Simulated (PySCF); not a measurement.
# CZn (charge −1): single-point calculation

System: CZn, charge −1, multiplicity 2.
Method: UHF/cc-pvdz-dk, mp2 (PySCF 2.14.0).

The run did not end well.

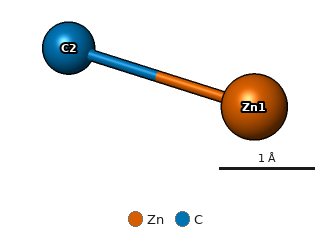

*The input geometry (ball-and-stick view, seen at a tilt; atoms are numbered from 1 in the order of the input). Sticks mark near contacts.*

### Input file
```python
from pyscf import gto, scf, mp

mol = gto.M(
    atom='Zn 0 0 0; C 0 0 2.3',
    basis='cc-pvdz-dk',
    charge=-1,
    spin=1,
    symmetry=True,
    verbose=3,
)
mf = scf.UHF(mol)
mf = mf.sfx2c1e()
mf = mf.newton()
mf.kernel()
mp.MP2(mf, frozen=6).kernel()
mf.dip_moment()
print('orbital energies (hartree):', [e[max(0, n-3):n+3].round(4) for e, n in zip(mf.mo_energy, mol.nelec)])
```

Run on 1 CPU thread, shared host.

Command:
```bash
OMP_NUM_THREADS=1 python input.py
```

### The program's output
```
SCF not converged.
SCF energy = -1831.96954853179 after 50 cycles  <S^2> = 2.4152472  2S+1 = 3.265117

WARN: Orbital degeneracy broken

E(UMP2) = -1832.65504327874  E_corr = -0.685494746950356
E(SCS-UMP2) = -1832.57621811222  E_corr = -0.606669580428295
Dipole moment(X, Y, Z, Debye): -0.00000, -0.00000, -4.59273
orbital energies (hartree): [array([-0.1751, -0.1702, -0.1643,  0.1841,  0.2413,  0.2641]), array([-0.3261, -0.1545,  0.0119,  0.1931,  0.2509,  0.2907])]
```

### What the run reported

```json
{"quantity": "outcome", "value": "not converged"}
{"quantity": "SCF energy", "value": "−1831.969549 hartree"}
{"quantity": "⟨S²⟩", "value": "2.415"}
{"quantity": "wall time", "value": "6.5 s"}
```

### What went wrong

The run did not converge. Its last values are not results. Notes on the run: Orbital degeneracy broken.

Hardware used: one thread of Arm Neoverse V1. The machine was shared with other jobs.
